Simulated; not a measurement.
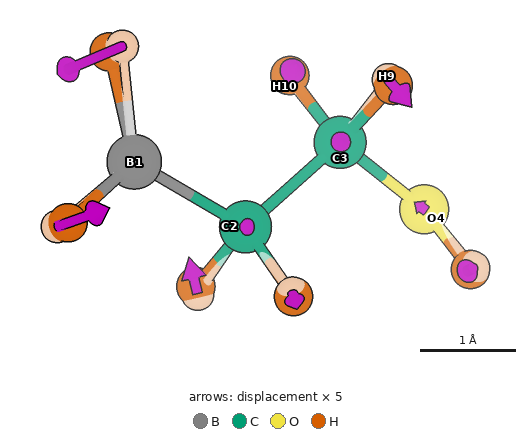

This is a relaxation of C2H7BO. The starting structure is drawn faded, the final one solid; purple arrows show the displacements, 5 times their true length. The two geometries are superimposed by the best rigid fit.

Style: ball-and-stick. Shown at a tilt.

The start comes from PBE-D4/def2-SVP.

The calculation used RKS PBE0-D4/def2-TZVP.

Input
```yaml
crystal:
  periodic: [false, false, false]
  atoms:
    - {symbol: B, position_ang: [-0.069099, 1.429105, -0.954350]}
    - {symbol: C, position_ang: [-0.476369, 0.116208, -0.217173]}
    - {symbol: C, position_ang: [0.613215, -0.695749, 0.484902]}
    - {symbol: O, position_ang: [0.162150, -1.933115, 1.007141]}
    - {symbol: H, position_ang: [1.088840, 1.811927, -1.000172]}
    - {symbol: H, position_ang: [-0.920995, 2.099065, -1.511375]}
    - {symbol: H, position_ang: [-1.008917, -0.524010, -0.964939]}
    - {symbol: H, position_ang: [-1.299948, 0.384096, 0.493093]}
    - {symbol: H, position_ang: [1.099768, -0.062243, 1.268998]}
    - {symbol: H, position_ang: [1.413551, -0.948129, -0.242491]}
    - {symbol: H, position_ang: [-0.536796, -1.734154, 1.657066]}
basis:
  gaussian: {orbitals: def2-TZVP}
hamiltonian: {xc: pbe0, dispersion: d4}
relax: {f_tol: 0.005, max_steps: 150}
```

Question: Which element moves most?

Answer: Hydrogen: up to 0.28 Å, against 0.05 Å for carbon.

Question: Describe the change and its energy.

Answer: After 12 accepted moves (13 points after the start) the energy has fallen by 1.05 kcal/mol. The largest force component goes from 0.49 to 0.0047 eV/Å. The line search rejected the trial step at point 9 of the run, counted from 0. The atom that moves furthest after the best rigid fit is H5 (0.28 Å). Largest moves by element: H 0.28 Å, C 0.05 Å, O 0.03 Å, B 0.02 Å. Some distances before and after: C2–H8 1.120 → 1.099 Å, B1–H5 1.220 → 1.199 Å, C3–H10 1.111 → 1.092 Å, O4–H11 0.975 → 0.961 Å. Bond angles that change, for instance: B1–C2–H8 106.9° → 111.0°, B1–C2–H7 106.9° → 102.7°.

Run time: a run of the PBE0-D4/def2-TZVP relaxation behind this (11 atoms in its input) needed 23 s on 2 threads of Intel Xeon 6975P-C. The command was `dft run in.yaml --threads 2 --pin off --events-out ev --progress --plain --max-ram 4352MiB`. The host was shared, and the program was a development build.
